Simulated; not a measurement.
# Bands, cutoff and cost in G0W0 for AsP (puckered monolayer), part 2 of 2

Aim: see how the G0W0 gap of AsP (puckered monolayer) on PBEsol moves with empty bands and screening cutoff, and what each rung costs.

G0W0 on PBEsol, plane waves, PAW; PAW set soft_1. Known limits of the many-body steps: not at the basis limit; coarse mesh for a sheet; no spin-orbit coupling.

So far. Step 4 (831 empty bands, screening to 90 eV): Against the run with 4×4×1 mesh, 386 empty bands, screening to 54 eV, PAW set soft_1 files, the gap moves by +0.11 eV. Step 5 (Changing the k mesh: 2×4×1 mesh, 386 empty bands …): Against the run with 4×4×1 mesh, 386 empty bands, screening to 54 eV, PAW set soft_1 files, the gap moves by −0.24 eV.

### 6. Changing the k mesh: 2×2×1 mesh, 386 empty bands, screening to 54 eV, PAW set soft_1 files

File input.yaml:

```yaml
crystal:
  lattice:
    - [4.3684249849, 0.0, 0.0]
    - [0.0, 3.5070573248, 0.0]
    - [0.0, 0.0, 28.0]
  atoms:
    - { symbol: P, position: [0.0561186001, 0.0, 0.5382768935] }
    - { symbol: As, position: [0.4195760041, 0.5, 0.5427027093] }
    - { symbol: As, position: [0.5804239959, 0.5, 0.4572972907] }
    - { symbol: P, position: [0.9438813999, 0.0, 0.4617231065] }
  periodic: [true, true, false]
kpoints:
  mp_grid: { grid: [2, 2, 1] }
hamiltonian:
  xc: pbesol
  pseudopotentials: { kind: paw, paw: { folder: soft_1 }, xc_functional: pbe }
scf:
  occupations: { method: fixed }
gw:
  n_empty_bands: 386
  ecut_chi: 54.0
  qp_bands: [v2, c2]
  qp_kpoints: band_edges
  screening: { model: contour_deformation }
```

Run with:

```console
$ dft run input.yaml --threads 4 --pin off --max-ram 17510MiB --backend cpu --events-out ev --progress --plain --runs-dir out
```

Numbers of over 12 decimals in the logs are rounded to 6 here.

Log:

```text
[...]
Crystal: 4 atoms, lattice volume = 428.969 Å³
Basis set: ecut = 420 eV, 8397 PW (Γ)
Bands: 24, of which v1, the nominal top of the filled ones, is band 20 counted from 1 (19 counted from 0)
Symmetry: 4 space group operations
[...]
k-points: 4
[...]
1    22     -3.1433    -8.4389    -4.0061   -12.6692  0.6383    -2.9108    -2.9191  root
[...]
3    19     -6.2065   -15.2897     2.2907   -13.0248  0.6187    -6.1808    -6.1806  root
     3    20     -5.9865   -15.2666     1.9572   -13.4102  0.6279    -5.8869    -5.8858  root
     3    21     -2.1830    -8.0729    -3.8890   -12.1142  0.6501    -2.0272    -2.0307  root
     3    22     -1.7485    -7.2873    -4.2607   -11.7319  0.6351    -1.5596    -1.5647  root
[key lines of the parts left out:]
SCF converged after 8 iterations
Free energy (F): -11104.670773 eV
Fermi energy:    -4.533602 eV
```

Elapsed: 40 s, on 4 threads of Arm Neoverse V1, shared host; peak memory 2.6 GiB.

Numbers from this step:

- bands summed: 406
- plane waves in the screening matrix: 385
- G0W0 gap on the mesh: 0.4871 eV
- k of the valence top: 0, 0, 0
- k of the conduction bottom: 0, 0, 0
- starting gap on the mesh: 0.6360 eV
- least direct G0W0 gap on the computed points: 0.4871 eV

Against the run with 2×4×1 mesh, 386 empty bands, screening to 54 eV, PAW set soft_1 files, the gap moves by −0.45 eV, while the start moved by −0.03 eV.

### 7. Changing the k mesh: 6×8×1 mesh, 386 empty bands, screening to 54 eV, PAW set soft_1 files

Changes to input.yaml since step 6:

```diff
@@ -12,3 +12,3 @@
 kpoints:
-  mp_grid: { grid: [2, 2, 1] }
+  mp_grid: { grid: [6, 8, 1] }
 hamiltonian:
```

Log:

```text
[...]
Crystal: 4 atoms, lattice volume = 428.969 Å³
Basis set: ecut = 420 eV, 8397 PW (Γ)
Bands: 24, of which v1, the nominal top of the filled ones, is band 20 counted from 1 (19 counted from 0)
Symmetry: 4 space group operations
[...]
k-points: 20 of 48
[...]
10    22     -2.8565    -8.0430    -3.4721   -11.9815  0.6980    -2.3569    -2.3900  root ?
[...]
19    19     -6.3424   -15.4935     2.1681   -13.0442  0.6582    -6.6318    -6.6235  root
    19    20     -6.1273   -15.4828     1.7822   -13.4371  0.6741    -6.3984    -6.3908  root
    19    21     -2.3442    -8.0048    -3.6599   -12.1757  0.6917    -1.7990    -1.8330  root
    19    22     -1.9028    -7.3478    -3.9887   -11.8257  0.6874    -1.3831    -1.4136  root
[key lines of the parts left out:]
SCF converged after 8 iterations
Free energy (F): -11105.683489 eV
Fermi energy:    -4.467038 eV
```

Elapsed: 7.2 min, on 4 threads; peak memory 3.3 GiB.

Numbers from this step:

| Quantity | Value |
| --- | --- |
| bands summed | 406 |
| plane waves in the screening matrix | 385 |
| G0W0 gap on the mesh | 0.9713 eV |
| k of the valence top | 0.3333, 0, 0 |
| k of the conduction bottom | 0, 0, 0 |
| starting gap on the mesh | 0.4436 eV |
| least direct G0W0 gap on the computed points | 1.244 eV |

Against the run with 2×2×1 mesh, 386 empty bands, screening to 54 eV, PAW set soft_1 files, the gap moves by +0.48 eV, while the start moved by −0.19 eV. A band edge is found at another k point on this mesh.

### 8. The runs together

Times are wall times on 4 threads of Arm Neoverse V1, shared host. The host was busy with other work, so they are no guide to cost.

```csv
mesh,files,frequency,bands summed,cutoff (eV),start (eV),G0W0 (eV),time,host memory (GiB)
4×4×1,PAW set soft_1,contour deformation,156,27,0.669,0.996,29 s,1.1
4×4×1,PAW set soft_1,contour deformation,406,54,0.669,1.170,2.1 min,2.6
4×4×1,PAW set soft_1,contour deformation,851,90,0.669,1.280,9.6 min,6.3
2×4×1,PAW set soft_1,contour deformation,406,54,0.662,0.935,70 s,2.7
2×2×1,PAW set soft_1,contour deformation,406,54,0.636,0.487,40 s,2.6
6×8×1,PAW set soft_1,contour deformation,406,54,0.444,0.971,7.2 min,3.3
```

The parts of the quasiparticle energy at the two band edges (eV; QP = start + Σx + Σc − Vxc):

```csv
run,edge,start,Σx,Σc,Vxc,Z,QP
156 bands,valence top,-4.68,-15.73,1.62,-14.29,0.67,-4.50
156 bands,conduction bottom,-4.01,-7.57,-3.00,-11.08,0.69,-3.50
406 bands,valence top,-4.68,-15.73,1.30,-14.29,0.66,-4.82
406 bands,conduction bottom,-4.01,-7.57,-3.14,-11.08,0.68,-3.65
851 bands,valence top,-4.68,-15.73,1.07,-14.29,0.66,-5.04
851 bands,conduction bottom,-4.01,-7.57,-3.26,-11.08,0.68,-3.77
```

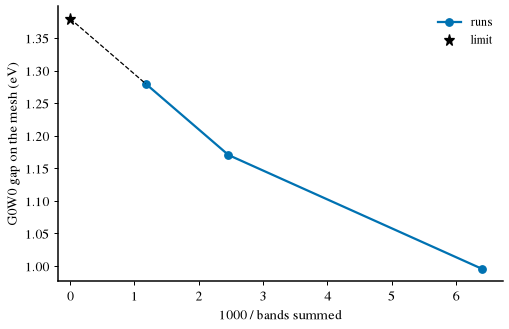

The gap against one over the number of bands; the dashed line carries the two highest rungs to the limit.

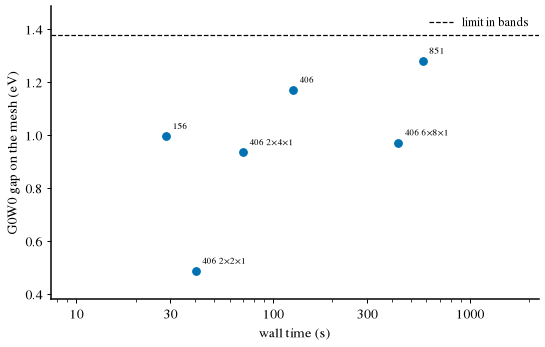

Result against wall time.

### 9. Outcome

| Item | Value |
| --- | --- |
| 156 bands, 27 eV | 0.996 eV |
| 406 bands, 54 eV | 1.170 eV |
| 851 bands, 90 eV | 1.280 eV |
| estimated limit in bands and cutoff | 1.38 eV |
| mesh and start | 4×4×1, PBEsol |

In words: A line in one over the bands through the two highest rungs gives 1.38 eV, +0.10 eV from the top rung; the pair below gives 1.28 eV, so the estimate is still climbing. The rungs stand 0.38 eV (156 bands), 0.21 eV (406 bands) and 0.10 eV (851 bands) from it. From 156 to 851 bands the gap moves by +0.28 eV while the time grows 20-fold. Σc changes by −0.55 eV at the valence top and −0.26 eV at the conduction bottom, so the valence edge carries most of the change. On the 2×4×1 mesh in place of 4×4×1 the gap differs by −0.24 eV, of which −0.01 eV is already in the start. On the 2×2×1 mesh in place of 4×4×1 the gap differs by −0.68 eV, of which −0.03 eV is already in the start. On the 6×8×1 mesh in place of 4×4×1 the gap differs by −0.20 eV, of which −0.23 eV is already in the start. The cheapest rung within 0.1 eV of this estimate is that with 851 bands (9.6 min). The 4×4×1 mesh misses a band edge: over a band path and its finer mesh (run apart) the PBEsol gap is 0.40 eV, so the G0W0 gap over the zone may lie about 0.27 eV below its value on the mesh. The mesh in the plane is coarse for a sheet; gap and any exciton binding can still move on denser ones. The many-body steps are scalar-relativistic: spin-orbit coupling is not in them.

[Paths, hosts, dates, memory and timing lines, banners, echoed tables and standing remarks are left out of the program output.]

[Logs are printed without paths, hosts, clocks, repeated set-up lines and the standing remarks that a program may print on its own settings, such as how far it seeks lower states.]

[Runs of the session that timed out or met a known fault of the program may be left out.]

[Cells called generated may have been cut or substituted from an entry of the Crystallography Open Database or the Materials Project.]

[Hosts, paths, dates, database ids (printed as entryN), source tags and the programs' standing remarks are cut or masked in the printed files.]
